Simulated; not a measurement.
## F on Pt(111): change of the work function

How does F on the fcc site change the work function of Pt(111) as the layer fills?

Main program and level: unnamed code; plane-wave DFT, PBE, built-in PAW.

### 1. Set-up

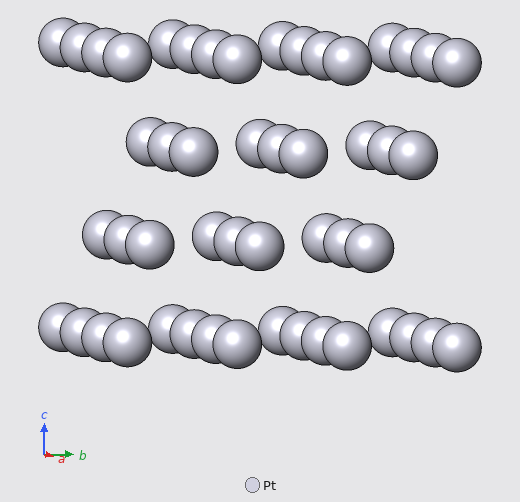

The cell as given, from the side, with the c axis up (platinum light grey). 3×3×1 cells are drawn. Some periodic images of atoms are drawn too.

The cell holds 4 atoms: 4 Pt. Its edges and angles: a = 2.772 Å, b = 2.772 Å, c = 24.790 Å, α = 90.0°, β = 90.0°, γ = 60.0°. Vacuum lies along c.

### 2. The clean slab

The bare slab comes first, as the zero from which every change is counted. The two lowest layers are held at bulk places and the upper ones relax. The dipole correction removes the false field that a one-sided slab makes across the periodic vacuum, so each face gets a flat vacuum level of its own.

input.yaml

```yaml
crystal:
  lattice:
    - [2.7718585823, 0.0, 0.0]
    - [1.3859292911, 2.4004999479, 0.0]
    - [0.0, 0.0, 24.7896391657]
  atoms:
    - { symbol: Pt, position: [0.0, 0.0, 0.3630549013] }
    - { symbol: Pt, position: [0.3333333333, 0.3333333333, 0.4543516338] }
    - { symbol: Pt, position: [0.6666666667, 0.6666666667, 0.5456483662] }
    - { symbol: Pt, position: [0.0, 0.0, 0.6369450987] }
kpoints:
  mp_grid: { grid: [12, 12, 1] }
hamiltonian:
  xc: pbe
scf:
  occupations: { method: fermi_dirac, width: 0.1 }
  convergence: { dr2_threshold: 1.0e-08 }
efield:
  axis: 3
  dipole_correction: true
  ramp_position: 0.97
  ramp_width: 0.06
relax:
  f_tol: 0.02
  max_steps: 60
  constraints: [{ sites: [0, 1] }]
output:
  write_potential: true
  write_density: true
  volumetric_format: npy
```

Command:

```console
dft run input.yaml --threads 4 --pin off --max-ram 6144MiB --backend cpu --events-out ev --progress --plain --runs-dir out
```

Numbers of over 12 decimals in the logs are rounded to 6 here.

Output:

```text
Engine: dft, aarch64-unknown-linux-gnu
Pseudopotentials: kind: paw
Pseudopotential: Pt, paw, valence charge 18, recommended cutoff 420 eV (normal), Pt.paw
Functional definition: PBE
  parameter kappa = 0.804
  parameter beta = 0.066725
  exchange = pbe_x(kappa = kappa, mu = beta*pi^2/3)
  correlation = pbe_c(beta = beta)
Crystal: 4 atoms, lattice volume = 164.946 Å³
Basis set: ecut = 420 eV, 3263 PW (Γ), exchange–correlation on 40×40×360 points (8 copies of the dense FFT grid, shifted against one another)
Bands: 44, of which v1, the nominal top of the filled ones, is band 36 counted from 1 (35 counted from 0)
Symmetry: 6 space group operations
k-points: 19 of 144 (time reversal used)
Non-local potential: Pt, projectors of the file, l = 0: 3, l = 1: 2, l = 2: 2, l = 3: 1
PAW form: soft (Blöchl's): semilocal exchange-correlation on the pseudo side does not see the compensation charge
PAW one-centre angular grid: Pt, 590 points (default); XC on 64 Gauss nodes
Initial density: superposition of atomic densities (neutral atoms: chi_scale 0, normalization atom), corrected by the library's trained network
Initial wavefunctions: pseudopotential atomic-orbital guess
Functional: x = pbe(κ = 0.804, μ = 0.219515), c = pbe(β = 0.066725)
SCF iter   1: F=—  HF=-50090.991717 eV  |F-HF|=—  |Δ(HF+E_count)|=         —  Δρ=5.75e-3  dr2=3.09e-1  ethr=1.77e-3  p=-0.000 e·Å  D=-7.16e-15 V/Å  ΔV_dip=0.00 eV  dr2_dipole=3.81e-7  V_vac-E_F(+/−)=5.23/5.23 eV  ⟨swp⟩=8.8  Hψ=3876  notcnv=0  defer=3
efield: sawtooth ramp at fractional position 0.9700 (set: `efield.ramp_position`, or a place that a band, a saddle search or an elastic batch's reference lends), width 0.0600; the density the first Hamiltonian is built on has a dipole p = -0.000 e·Å; the dipole correction subtracts the counter field D = -7.16e-15 V/Å, which shifts the + side's vacuum level by +0.00 eV against the − side's; the planar-averaged density in the ramp window peaks in size at 7.4e-6 e/Å³
preconditioner: auto → LDOS  [metal: Δε(μ)=0.021 eV  Ē_g=7.789 eV  σ=0.100 eV  W_gap=0.05  n_scr=18 (ndim 8)  ℏωp=18.3 eV  f_vac=0.582  D(μ)=6.47/eV (n_scr^D=38)  β→1.0]
SCF iter   2: F=—  HF=-50090.990107 eV  |F-HF|=—  |Δ(HF+E_count)|=   1.61e-3  Δρ=3.29e-3  dr2=3.42e-2  ethr=4.29e-4  p=-0.000 e·Å  D=-9.35e-6 V/Å  ΔV_dip=0.00 eV  dr2_dipole=9.86e-8  V_vac-E_F(+/−)=5.71/5.71 eV  ⟨swp⟩=2.5  Hψ=1067  notcnv=0  defer=17
SCF iter   3: F=—  HF=-50090.987451 eV  |F-HF|=—  |Δ(HF+E_count)|=   2.66e-3  Δρ=1.41e-3  dr2=2.98e-2  ethr=4.75e-5  p=0.000 e·Å  D=7.74e-6 V/Å  ΔV_dip=-0.00 eV  dr2_dipole=2.74e-8  V_vac-E_F(+/−)=5.60/5.60 eV  ⟨swp⟩=2.6  Hψ=1528  notcnv=0  defer=17
SCF iter   4: F=—  HF=-50090.985231 eV  |F-HF|=—  |Δ(HF+E_count)|=   2.22e-3  Δρ=6.04e-4  dr2=1.66e-3  ethr=4.14e-5  p=-0.000 e·Å  D=-5.42e-7 V/Å  ΔV_dip=0.00 eV  dr2_dipole=8.19e-11  V_vac-E_F(+/−)=5.69/5.69 eV  ⟨swp⟩=2.1  Hψ=1183  notcnv=0  defer=17
SCF iter   5: F=—  HF=-50090.985131 eV  |F-HF|=—  |Δ(HF+E_count)|=   9.99e-5  Δρ=2.71e-4  dr2=8.45e-5  ethr=2.30e-6  p=-0.000 e·Å  D=-3.79e-7 V/Å  ΔV_dip=0.00 eV  dr2_dipole=9.28e-10  V_vac-E_F(+/−)=5.68/5.68 eV  ⟨swp⟩=2.7  Hψ=1289  notcnv=0  defer=17
SCF iter   6: F=—  HF=-50090.985171 eV  |F-HF|=—  |Δ(HF+E_count)|=   3.93e-5  Δρ=4.16e-5  dr2=6.87e-6  ethr=1.17e-7  p=-0.000 e·Å  D=-3.54e-7 V/Å  ΔV_dip=0.00 eV  dr2_dipole=4.43e-10  V_vac-E_F(+/−)=5.66/5.66 eV  ⟨swp⟩=2.3  Hψ=1282  notcnv=0  defer=17
SCF iter   7: F=—  HF=-50090.985173 eV  |F-HF|=—  |Δ(HF+E_count)|=   2.44e-6  Δρ=1.19e-5  dr2=1.39e-7  ethr=9.55e-9  p=-0.000 e·Å  D=-4.82e-8 V/Å  ΔV_dip=0.00 eV  dr2_dipole=7.88e-11  V_vac-E_F(+/−)=5.66/5.66 eV  ⟨swp⟩=2.1  Hψ=1241  notcnv=0  defer=15
SCF iter   8: F=-50090.985173 eV  HF=-50090.985173 eV  |F-HF|=5.50e-8  |Δ(HF+E_count)|=   2.84e-7  Δρ=3.95e-6  dr2=8.82e-9  ethr=1.39e-11  p=-0.000 e·Å  D=-4.02e-9 V/Å  ΔV_dip=0.00 eV  dr2_dipole=1.66e-11  V_vac-E_F(+/−)=5.66/5.66 eV  ⟨swp⟩=8.5  Hψ=6833  notcnv=0
SCF 1 converged in 8 iterations: F = -50090.985173 eV  dr2 = 8.82e-9
  greatest PAW one-centre occupation: 1.000 electrons in one spin orbital (limit 2), on the Pt atom at site 2 (counted from 0), in its partial waves of l = 0
relax step   1: F+E_penalty+E_count = -50090.98517332 eV  Δ(F+E_penalty+E_count) = +0.000e0 eV  max|allowed force component| = 4.882e-1 eV/Å  Δτ_max = 0.0000 Å  (8 SCF iters, accepted)
Initial density: handed on by an earlier stage of this run
Initial wavefunctions: those handed on with the density
iter 1 solved again at ethr=6.41e-4 eV; its pass at ethr=3.10e-3 eV (dr2=4.62e-1 eV) is discarded
SCF iter   1: F=—  HF=-50091.029102 eV  |F-HF|=—  |Δ(HF+E_count)|=         —  Δρ=1.16e-2  dr2=4.80e-1  ethr=6.41e-4  p=0.000 e·Å  D=2.66e-7 V/Å  ΔV_dip=-0.00 eV  dr2_dipole=1.45e-1  V_vac-E_F(+/−)=5.71/5.71 eV  ⟨swp⟩=1.3  Hψ=3370  notcnv=0  defer=8
efield: sawtooth ramp at fractional position 0.9700 (set: `efield.ramp_position`, or a place that a band, a saddle search or an elastic batch's reference lends), width 0.0600; the density the first Hamiltonian is built on has a dipole p = 0.000 e·Å; the dipole correction subtracts the counter field D = 2.66e-7 V/Å, which shifts the + side's vacuum level by -0.00 eV against the − side's; the planar-averaged density in the ramp window peaks in size at 3.0e-6 e/Å³
preconditioner: auto → LDOS  [metal: Δε(μ)=0.019 eV  Ē_g=7.721 eV  σ=0.100 eV  W_gap=0.05  n_scr=18 (ndim 8)  ℏωp=18.3 eV  f_vac=0.575  D(μ)=6.64/eV (n_scr^D=50)  β→1.0]
SCF iter   2: F=—  HF=-50091.023855 eV  |F-HF|=—  |Δ(HF+E_count)|=   5.25e-3  Δρ=5.67e-3  dr2=1.45e-1  ethr=6.41e-4  p=0.004 e·Å  D=4.87e-3 V/Å  ΔV_dip=-0.12 eV  dr2_dipole=2.41e-2  V_vac-E_F(+/−)=5.55/5.67 eV  ⟨swp⟩=2.2  Hψ=1413  notcnv=0  defer=8
SCF iter   3: F=—  HF=-50091.004025 eV  |F-HF|=—  |Δ(HF+E_count)|=   1.98e-2  Δρ=2.86e-3  dr2=4.20e-2  ethr=2.02e-4  p=-0.007 e·Å  D=-7.20e-3 V/Å  ΔV_dip=0.18 eV  dr2_dipole=8.42e-5  V_vac-E_F(+/−)=5.86/5.68 eV  ⟨swp⟩=2.5  Hψ=1442  notcnv=0  defer=8
SCF iter   4: F=—  HF=-50090.997106 eV  |F-HF|=—  |Δ(HF+E_count)|=   6.92e-3  Δρ=9.64e-4  dr2=2.01e-3  ethr=5.84e-5  p=-0.003 e·Å  D=-3.38e-3 V/Å  ΔV_dip=0.08 eV  dr2_dipole=4.64e-5  V_vac-E_F(+/−)=5.76/5.68 eV  ⟨swp⟩=2.2  Hψ=1278  notcnv=0  defer=9
SCF iter   5: F=—  HF=-50090.996569 eV  |F-HF|=—  |Δ(HF+E_count)|=   5.37e-4  Δρ=2.91e-4  dr2=3.62e-4  ethr=2.79e-6  p=-0.003 e·Å  D=-2.80e-3 V/Å  ΔV_dip=0.07 eV  dr2_dipole=2.93e-5  V_vac-E_F(+/−)=5.74/5.68 eV  ⟨swp⟩=2.4  Hψ=1502  notcnv=0  defer=14
[...]
SCF iter   5: F=—  HF=-50091.007549 eV  |F-HF|=—  |Δ(HF+E_count)|=   1.10e-4  Δρ=1.80e-4  dr2=2.14e-4  ethr=1.16e-6  p=-0.001 e·Å  D=-7.97e-4 V/Å  ΔV_dip=0.02 eV  dr2_dipole=3.83e-6  V_vac-E_F(+/−)=5.69/5.67 eV  ⟨swp⟩=3.1  Hψ=1402  notcnv=0  defer=18
SCF iter   6: F=—  HF=-50091.007549 eV  |F-HF|=—  |Δ(HF+E_count)|=   5.92e-7  Δρ=9.20e-5  dr2=5.87e-5  ethr=2.97e-7  p=-0.001 e·Å  D=-1.00e-3 V/Å  ΔV_dip=0.02 eV  dr2_dipole=6.29e-8  V_vac-E_F(+/−)=5.70/5.67 eV  ⟨swp⟩=1.1  Hψ=836  notcnv=0  defer=18
SCF iter   7: F=—  HF=-50091.007553 eV  |F-HF|=—  |Δ(HF+E_count)|=   3.98e-6  Δρ=3.49e-5  dr2=1.06e-5  ethr=8.15e-8  p=-0.001 e·Å  D=-1.10e-3 V/Å  ΔV_dip=0.03 eV  dr2_dipole=8.91e-8  V_vac-E_F(+/−)=5.70/5.67 eV  ⟨swp⟩=1.2  Hψ=849  notcnv=0  defer=18
SCF iter   8: F=—  HF=-50091.007553 eV  |F-HF|=—  |Δ(HF+E_count)|=  6.48e-10  Δρ=1.21e-5  dr2=9.30e-7  ethr=1.47e-8  p=-0.001 e·Å  D=-1.07e-3 V/Å  ΔV_dip=0.03 eV  dr2_dipole=4.14e-9  V_vac-E_F(+/−)=5.70/5.67 eV  ⟨swp⟩=1.3  Hψ=862  notcnv=0  defer=18
SCF iter   9: F=—  HF=-50091.007565 eV  |F-HF|=—  |Δ(HF+E_count)|=   1.21e-5  Δρ=4.45e-6  dr2=4.81e-8  ethr=1.29e-9  p=-0.001 e·Å  D=-1.05e-3 V/Å  ΔV_dip=0.03 eV  dr2_dipole=1.78e-11  V_vac-E_F(+/−)=5.70/5.67 eV  ⟨swp⟩=2.0  Hψ=1206  notcnv=0  defer=17
SCF iter  10: F=-50091.007565 eV  HF=-50091.007565 eV  |F-HF|=8.45e-9  |Δ(HF+E_count)|=   3.09e-8  Δρ=1.25e-6  dr2=6.43e-9  ethr=1.39e-11  p=-0.001 e·Å  D=-1.05e-3 V/Å  ΔV_dip=0.03 eV  dr2_dipole=6.79e-10  V_vac-E_F(+/−)=5.70/5.67 eV  ⟨swp⟩=10.8  Hψ=6134  notcnv=0
SCF 3 converged in 10 iterations: F = -50091.007565 eV  dr2 = 6.43e-9
relax step   3: F+E_penalty+E_count = -50091.00756550 eV  Δ(F+E_penalty+E_count) = -1.103e-2 eV  max|allowed force component| = 7.115e-2 eV/Å  Δτ_max = 0.0918 Å  (10 SCF iters, accepted)
SCF iter   1: F=—  HF=-50091.008207 eV  |F-HF|=—  |Δ(HF+E_count)|=         —  Δρ=8.74e-4  dr2=5.06e-3  ethr=8.17e-5  p=-0.001 e·Å  D=-1.05e-3 V/Å  ΔV_dip=0.03 eV  dr2_dipole=1.69e-3  V_vac-E_F(+/−)=5.70/5.68 eV  ⟨swp⟩=2.1  Hψ=1462  notcnv=0  defer=18
efield: sawtooth ramp at fractional position 0.9700 (set: `efield.ramp_position`, or a place that a band, a saddle search or an elastic batch's reference lends), width 0.0600; the density the first Hamiltonian is built on has a dipole p = -0.001 e·Å; the dipole correction subtracts the counter field D = -1.05e-3 V/Å, which shifts the + side's vacuum level by +0.03 eV against the − side's; the planar-averaged density in the ramp window peaks in size at 2.0e-6 e/Å³
preconditioner: auto → LDOS  [metal: Δε(μ)=0.023 eV  Ē_g=7.759 eV  σ=0.100 eV  W_gap=0.06  n_scr=18 (ndim 8)  ℏωp=18.3 eV  f_vac=0.578  D(μ)=6.69/eV (n_scr^D=50)  β→1.0]
SCF iter   2: F=—  HF=-50091.008118 eV  |F-HF|=—  |Δ(HF+E_count)|=   8.90e-5  Δρ=3.88e-4  dr2=1.13e-3  ethr=7.03e-6  p=-0.001 e·Å  D=-6.34e-4 V/Å  ΔV_dip=0.02 eV  dr2_dipole=3.13e-4  V_vac-E_F(+/−)=5.69/5.67 eV  ⟨swp⟩=2.1  Hψ=1263  notcnv=0  defer=18
SCF iter   3: F=—  HF=-50091.008031 eV  |F-HF|=—  |Δ(HF+E_count)|=   8.73e-5  Δρ=2.54e-4  dr2=3.19e-4  ethr=1.57e-6  p=-0.002 e·Å  D=-1.78e-3 V/Å  ΔV_dip=0.04 eV  dr2_dipole=1.14e-6  V_vac-E_F(+/−)=5.72/5.67 eV  ⟨swp⟩=2.1  Hψ=1334  notcnv=0  defer=18
SCF iter   4: F=—  HF=-50091.007980 eV  |F-HF|=—  |Δ(HF+E_count)|=   5.11e-5  Δρ=5.52e-5  dr2=1.73e-5  ethr=4.43e-7  p=-0.001 e·Å  D=-1.25e-3 V/Å  ΔV_dip=0.03 eV  dr2_dipole=8.32e-7  V_vac-E_F(+/−)=5.70/5.67 eV  ⟨swp⟩=2.6  Hψ=1384  notcnv=0  defer=18
SCF iter   5: F=—  HF=-50091.007963 eV  |F-HF|=—  |Δ(HF+E_count)|=   1.72e-5  Δρ=2.60e-5  dr2=4.55e-6  ethr=2.40e-8  p=-0.001 e·Å  D=-1.28e-3 V/Å  ΔV_dip=0.03 eV  dr2_dipole=1.21e-7  V_vac-E_F(+/−)=5.70/5.67 eV  ⟨swp⟩=2.7  Hψ=1356  notcnv=0  defer=18
SCF iter   6: F=—  HF=-50091.007983 eV  |F-HF|=—  |Δ(HF+E_count)|=   2.01e-5  Δρ=1.36e-5  dr2=1.33e-6  ethr=6.32e-9  p=-0.001 e·Å  D=-1.27e-3 V/Å  ΔV_dip=0.03 eV  dr2_dipole=2.87e-9  V_vac-E_F(+/−)=5.70/5.67 eV  ⟨swp⟩=1.2  Hψ=826  notcnv=0  defer=18
SCF iter   7: F=—  HF=-50091.007983 eV  |F-HF|=—  |Δ(HF+E_count)|=   1.03e-7  Δρ=5.23e-6  dr2=2.29e-7  ethr=1.84e-9  p=-0.001 e·Å  D=-1.26e-3 V/Å  ΔV_dip=0.03 eV  dr2_dipole=3.63e-9  V_vac-E_F(+/−)=5.70/5.67 eV  ⟨swp⟩=1.2  Hψ=830  notcnv=0  defer=18
SCF iter   8: F=—  HF=-50091.007983 eV  |F-HF|=—  |Δ(HF+E_count)|=   2.14e-8  Δρ=1.98e-6  dr2=1.76e-8  ethr=3.18e-10  p=-0.001 e·Å  D=-1.27e-3 V/Å  ΔV_dip=0.03 eV  dr2_dipole=2.54e-10  V_vac-E_F(+/−)=5.70/5.67 eV  ⟨swp⟩=1.3  Hψ=909  notcnv=0  defer=18
SCF iter   9: F=-50091.007983 eV  HF=-50091.007983 eV  |F-HF|=3.31e-9  |Δ(HF+E_count)|=   1.66e-8  Δρ=5.77e-7  dr2=7.83e-10  ethr=1.39e-11  p=-0.001 e·Å  D=-1.27e-3 V/Å  ΔV_dip=0.03 eV  dr2_dipole=2.51e-12  V_vac-E_F(+/−)=5.70/5.67 eV  ⟨swp⟩=9.9  Hψ=5733  notcnv=0
SCF 4 converged in 9 iterations: F = -50091.007983 eV  dr2 = 7.83e-10
relax step   4: F+E_penalty+E_count = -50091.00798290 eV  Δ(F+E_penalty+E_count) = -4.174e-4 eV  max|allowed force component| = 3.489e-4 eV/Å  Δτ_max = 0.0131 Å  (9 SCF iters, accepted)
NSCF: frozen V_eff on 19 k-points
the band table was solved once a step of the walk had ended and its energy, with any forces and stress, was formed, with the checks that follow a solve (4587 applications of the Hamiltonian). They found nothing against the state; the energy, forces and stress were not computed again (output.eigenvalues in the input reference)
SCF converged after 9 iterations
Free energy (F): -50091.007983 eV
Harris-Foulkes:  -50091.007983 eV  (|F-HF|=3.31e-9)
Internal energy: -50090.790083 eV  (E = F + TS)
E sigma→0 (E₀):  -50090.899033 eV
Entropy (-TS):   -0.217900 eV (-54.475 meV/atom)
Fermi energy:    4.900471 eV
Dipole field:    D = -0.001268 V/Å  (p = -0.001156 e·Å, saw-weighted, corrected)
Work function:   Φ+ = 5.7030 eV   Φ− = 5.6716 eV
Levels:          The Fermi level and band energies are counted from a zero that moves with the ramp; work functions are not
--- Per-component energies (eV) ---
  E_band       = -1818.910559
  E_kinetic    = 2546.761399
  E_local      = -123966.042102  (includes V_loc(G=0)·N_el)
  E_nonlocal   = 800.189997
  E_hartree    = 60581.100929
  E_xc         = -1044.614578
  E_vxc        = -1207.827317  (∫ρ·V_xc dr)
  E_paw        = -37816.082999  (= ΣΔE_a)
  E_vpaw       = -1154.195294  (= ΣTr[D̂ρ^β])
  E_aug_tail   = 0.000812  (compensation charges beyond the density's cutoff)
  E_efield     = 0.000001  (sawtooth field / dipole correction)
  E_vefield    = 0.003640  (∫n·V_field dr)
  E_ewald      = 48807.896459
  E_smearing   = -0.217900  (= −TS)
  E_closure    = -0.000000  (closes the sum)
  Σ components = -50091.007983   (vs F -50091.007983, Δ=0.00e0)
--- Forces (eV/Å), atoms counted from 1 ---
  atom   1  Pt    -0.00000000    -0.00000000    -0.48014122
  atom   2  Pt     0.00000000    -0.00000000     0.47992545
  atom   3  Pt    -0.00000000    -0.00000000     0.00034885
  atom   4  Pt    -0.00000000     0.00000000    -0.00014217
  max |Σ_I F_I| component: 9.09e-6 eV/Å
--- Band table (eV; the first three rows and the last of 19) ---
  k-point 0: bands = [... 32 lower, 3.3721, 3.7295, 3.7295, 4.4538, 4.4538, 4.4677, 4.8736, 4.8736, ... 4 higher]
  k-point 1: bands = [... 32 lower, 3.2564, 3.5694, 3.7370, 3.8498, 4.2372, 4.4477, 4.8839, 5.4119, ... 4 higher]
  k-point 2: bands = [... 32 lower, 3.0456, 3.1540, 3.4980, 3.7132, 4.4250, 4.6025, 4.9064, 6.3631, ... 4 higher]
  k-point 18: bands = [... 32 lower, 4.2535, 4.5924, 4.6084, 4.6216, 9.8513, 9.8824, 9.8903, 10.6257, ... 4 higher]
--- Relaxed structure (4 steps of the walk, 4 accepted, 0 SCFs on fresh bases) ---
  F+E_penalty+E_count = -50091.00798290 eV   max|allowed force component| = 3.489e-4 eV/Å
  atoms:
    - { symbol: Pt, position: [0.0, 0.0, 0.363055] }
    - { symbol: Pt, position: [0.333333, 0.333333, 0.454352] }
    - { symbol: Pt, position: [0.666667, 0.666667, 0.547405] }
    - { symbol: Pt, position: [1.7860744536953496e-18, -8.930372268476717e-19, 0.641619] }
```

Elapsed: 13 s, on 4 threads of Arm Neoverse V2, shared host; peak memory 0.49 GiB.

Relaxation path:

| step | energy less that of the first step (eV) | largest force component (eV/Å) |
| --- | --- | --- |
| 1 | 0.0000 | 0.4882 |
| 2 | -0.0114 | 0.3306 |
| 3 | -0.0224 | 0.0711 |
| 4 | -0.0228 | 0.0003 |

The run keeps the 6 symmetry operations that it works with, so distortions that break them were not tested.

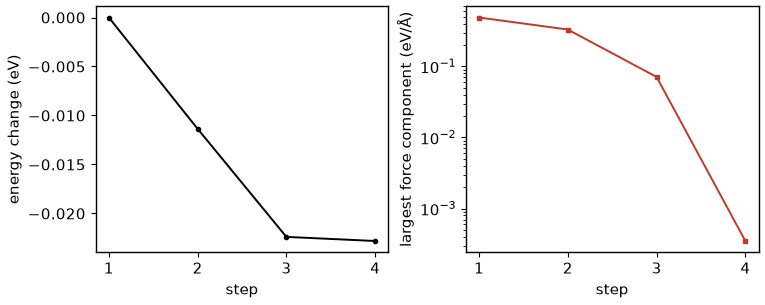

Energy and largest force along the relaxation.

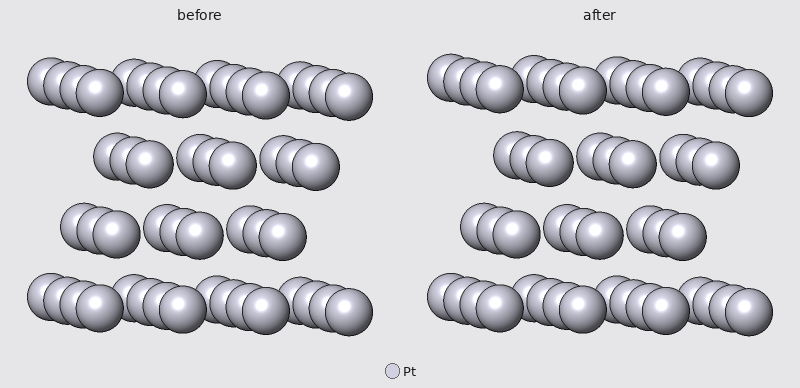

Before and after, at one scale.

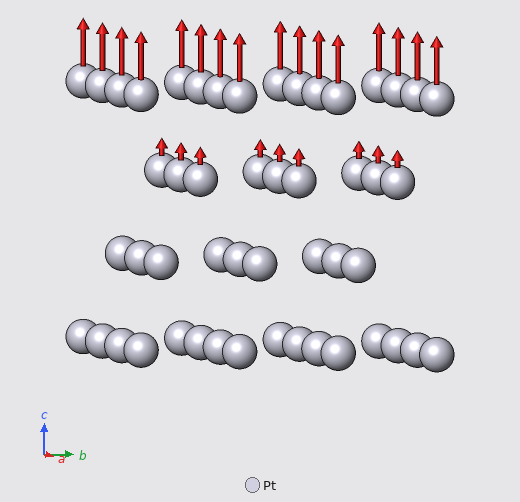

Displacements in the relaxation, exaggerated; the longest in the cell stands for 0.12 Å. 3×3×1 cells are drawn. Some periodic images of atoms are drawn too.

The atoms that moved most (Å):

| atom | dx | dy | dz | length |
| --- | --- | --- | --- | --- |
| Pt4 | 0.000 | 0.000 | 0.116 | 0.116 |
| Pt3 | 0.000 | 0.000 | 0.044 | 0.044 |

This step gave:

* energy at zero smearing: -50090.8990 eV
* work function, upper face: 5.703 eV
* work function, lower face: 5.672 eV
* dipole along the normal: -0.001156 e·Å
* step between the vacuum levels: 0.03143 eV

Running mean over 2.263 Å of the planar mean; the ramp of the sawtooth is left out. Electron's electrostatic potential energy less the Fermi level against z:

| z (Å) | electron's electrostatic potential energy less the Fermi level (eV) |
| --- | --- |
| 4 | 5.67 |
| 5 | 5.67 |
| 6 | 5.61 |
| 7 | 4.60 |
| 8 | -4.97 |
| 9 | -11.6 |
| 10 | -12.1 |
| 11 | -12.2 |
| 12 | -11.8 |
| 13 | -11.9 |
| 14 | -11.8 |
| 15 | -11.2 |
| 16 | -11.3 |
| 17 | -3.69 |
| 18 | 4.90 |
| 19 | 5.66 |
| 20 | 5.70 |
| 21 | 5.70 |

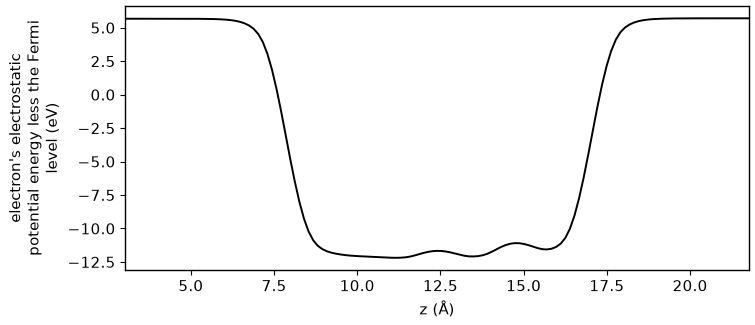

Electron's electrostatic potential energy less the Fermi level, plotted against z.

The relaxation took 4 steps and lowered the energy by 0.023 eV; the largest force on the free atoms ends at 3.5e-4 eV/Å.

The work function of the upper face is 5.70 eV.

[end of part 1 of 3]

[Logs are printed without paths, hosts, clocks, repeated set-up lines and the standing remarks that a program may print on its own settings, such as how far it seeks lower states.]

[Hosts, paths, dates, database ids (printed as entryN), source tags and the programs' standing remarks are cut or masked in the printed files.]

[Maps of the electrostatic potential energy from the program leave out the sawtooth potential of an applied field or a dipole correction, so their vacuum need not be flat; planar profiles and work functions include it.]
